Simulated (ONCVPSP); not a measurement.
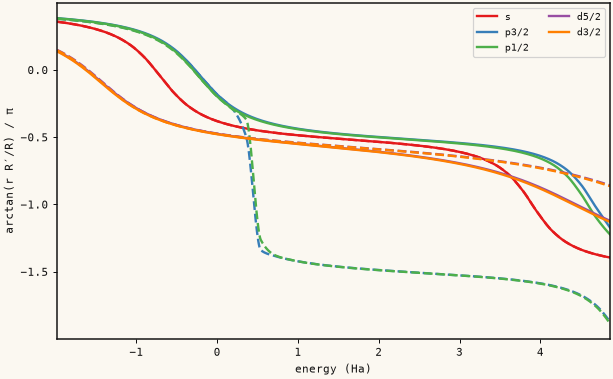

Unwrapped phase arctan(r R′/R) in units of π against energy, all-electron (solid) and pseudo (dashed); the pseudo phase is matched to the all-electron one at the reference energy. Here R(r) is the radial function. A near-vertical step is a level narrower than the spacing of the points behind the curves.

* Element: Ga
* Generator: ONCVPSP 4.0.1
* Type: optimised norm-conserving Vanderbilt (ONCV)
* Functional: PBE
* Relativity: fully relativistic
* Frozen core: [Ar]
* Valence charge: 13
* Reference configuration: 3d10 4s2 4p1
* Partial waves: 4s: rc 2.00 bohr, ncon 5, nbas 8, qcut 3.6 1/bohr, 3 projectors, debl 2 Ha; 4p: rc 2.00 bohr, ncon 3, nbas 7, qcut 4 1/bohr, 1 projector; 3d: rc 1.15 bohr, ncon 3, nbas 8, qcut 12.2 1/bohr, 1 projector
* Local potential: polynomial inside 0.80 bohr (lpopt 1, dvloc0 0 Ha)
* Core correction: Teter function, fcfact 5, rcfact 1.1

Q: Over which energies does the pseudo-atom scatter like the all-electron atom (phases within 0.05 rad)?

A: s: over the whole range drawn; p3/2: up to about 0.2 Ha; p1/2: up to about 0.3 Ha; d5/2: up to about 1.8 Ha; d3/2: up to about 1.7 Ha.

Q: What does the plot say about ghosts?

A: Going away from the reference energies, the phases part by more than π/2 in: p3/2 at about 0.4 Ha (above its reference energy, pseudo phase lower, at the flagged ghost); p1/2 at about 0.5 Ha (above its reference energy, pseudo phase lower, at the flagged ghost). Such a step is either a state that only one of the two atoms has or an ordinary level shifted in energy. The separate test gives: no bound ghost flagged; GHOST(+) flagged for s at 52.9 eV, p3/2 at 9.3 eV, p1/2 at 14.8 eV.

Timing: the ONCVPSP run behind this took 5.3 s (wall time) on one thread (processor not recorded).
